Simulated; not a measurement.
# Calculations on BHF₂

## 1. Relaxation

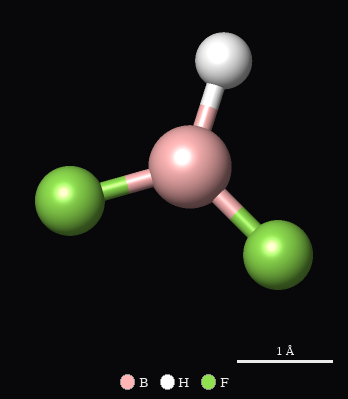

This is the input geometry for a relaxation of BHF2. The picture is a ball-and-stick view, seen face on.

The run was meant to prepare an end point of a later path (reaction) calculation, from a guessed geometry; whether the relaxed structure still is that end point isn't judged here.

Method: RKS B3LYP/def2-TZVP.

The input:
```yaml
crystal:
  periodic: [false, false, false]
  atoms:
    - { symbol: B, position_ang: [0.263149, 0.0, 0.201149] }
    - { symbol: H, position_ang: [0.244146, 0.0, 1.382147] }
    - { symbol: F, position_ang: [1.437532, 0.0, -0.388854] }
    - { symbol: F, position_ang: [-0.821127, 0.0, -0.545641] }
basis:
  gaussian: { orbitals: def2-TZVP }
hamiltonian:
  xc: b3lyp
relax:
  f_tol: 0.03
  max_steps: 50
output:
  orbitals: {}
```

Run as
```bash
dft run input.yaml --threads 2 --pin off --max-ram 3072MiB --backend cpu --events-out ev --progress --plain --runs-dir out
```

**Predict the outcome.**

Over 3 geometry steps the energy falls by 0.96 kJ/mol. The largest force component goes from 0.29 to 0.014 eV/Å. The atom that moves furthest after the best rigid fit is H2 (0.029 Å). By element the largest moves are H 0.029 Å, F 0.024 Å, B 0.016 Å. Near-neighbour distances that change, for instance: B1–H2 1.181 → 1.187 Å. Among the angles between lasting bonds that change: H2–B1–F3 117.6° → 120.9°, H2–B1–F4 123.6° → 121.0°.

The structure at the end:

```xyz
4

B     0.2784    0.0000    0.2046
H     0.2160    0.0000    1.3897
F     1.4430    0.0000   -0.4126
F    -0.8138    0.0000   -0.5328
```

## 2. Relaxation

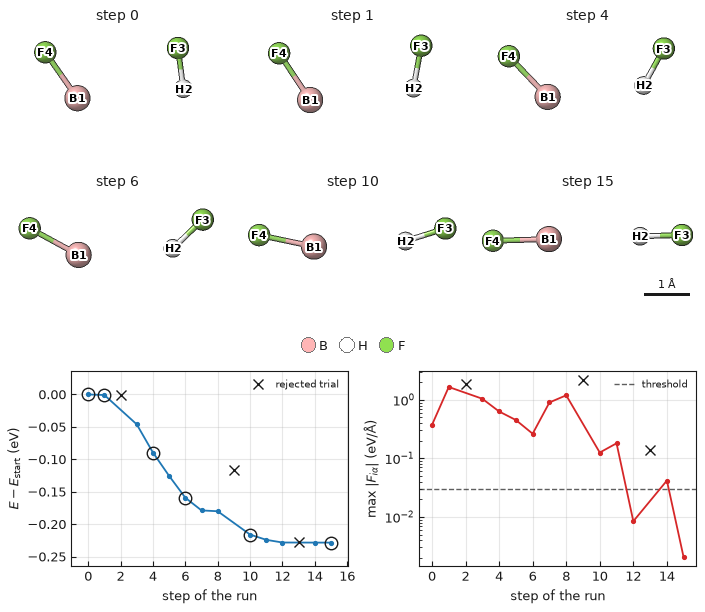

Frames of a relaxation of BHF2, marked on the history of the run. The picture is a ball-and-stick view, seen face on.

The run was meant to prepare an end point of a later path (reaction) calculation, from a guessed geometry; whether the relaxed structure still is that end point isn't judged here.

Method: RKS B3LYP/def2-TZVP. (no spin polarisation; force threshold 0.03 eV/Å; at most 50 steps)

> What happens along the run?

The largest move after the best rigid fit is that of F3, 0.90 Å. Largest moves by element: F 0.90 Å, B 0.57 Å, H 0.51 Å. Near-neighbour distances that change, for instance: H2–F3 0.926 → 0.942 Å, B1–F4 1.263 → 1.256 Å. Over 12 accepted moves (15 points after the start) the energy falls by 0.228 eV. Largest force component: 0.37 eV/Å at the start, 0.002 eV/Å at the end. The line search rejected the trial steps at points 2, 9, 13 of the run, counted from 0. The forces were under the threshold at step 12 (counted from 0), but the run went on from there. From step 0 to 1: F3 moves most (0.19 Å), energy −0.001 eV. From step 1 to 4: F3 moves most (0.18 Å), energy −0.089 eV. From step 4 to 6: F4 moves most (0.25 Å), energy −0.070 eV. From step 6 to 10: F3 moves most (0.25 Å), energy −0.057 eV. From step 10 to 15: B1 moves most (0.16 Å), energy −0.012 eV.

```csv
step,"E − E(0), eV","largest force component, eV/Å",note
0,0.0000,0.3727,
1,-0.0009,1.6579,
2,-0.0008,1.8689,rejected
3,-0.0461,1.0440,
4,-0.0895,0.6328,
5,-0.1255,0.4521,
6,-0.1591,0.2637,
7,-0.1787,0.9019,
8,-0.1800,1.1953,
9,-0.1172,2.2136,rejected
10,-0.2159,0.1257,
11,-0.2240,0.1809,
12,-0.2282,0.0084,
13,-0.2278,0.1388,rejected
14,-0.2283,0.0417,
15,-0.2283,0.0020,
```

Limits of the set-up: the start holds two separate molecules, 2.4 Å apart at their closest, whose relative position is a soft coordinate and is computed without a dispersion correction.

## 3. Path

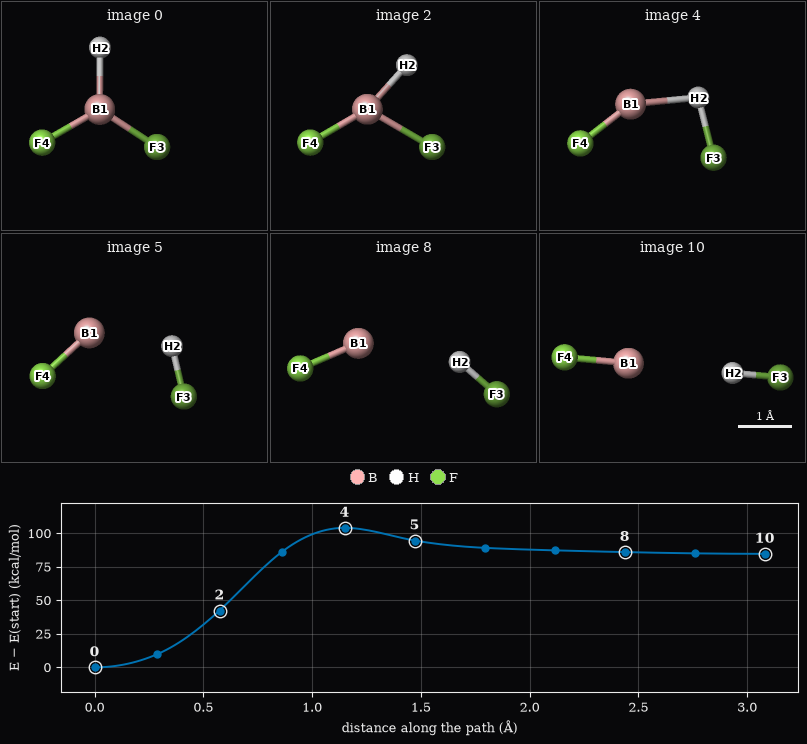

NEB run on BHF₂. Images are numbered from 0 (start) to 10 (end). The picture is a ball-and-stick view, seen at a tilt.

These are results of RKS B3LYP/def2-TZVP, not measurements. Set-up: 9 movable images; climbing image; force threshold 0.03 eV/Å; iteration limit 60; starting path through a guess of the saddle point.

### Read off the barrier and say what moves.

Forward barrier 104.1 kcal/mol, backward barrier 19.4 kcal/mol, with image 4 at the top; the reaction energy is +84.7 kcal/mol. Breaking: B1–F3 (1.32 → 1.90 at the top → 2.99 Å), B1–H2 (1.19 → 1.34 at the top → 2.05 Å). Forming: H2–F3 (2.18 → 1.18 at the top → 0.94 Å). The band converged in 13 iterations. The largest component of the band force went from 5.8 to 0.01 eV/Å. The climbing image converged on the top of the path. Its vibrational analysis gives one imaginary mode (1311i cm⁻¹), as a transition state must have.

Cost: 78 s on 2 threads of Arm Neoverse V2 (shared host), peak memory 0.14 GiB.
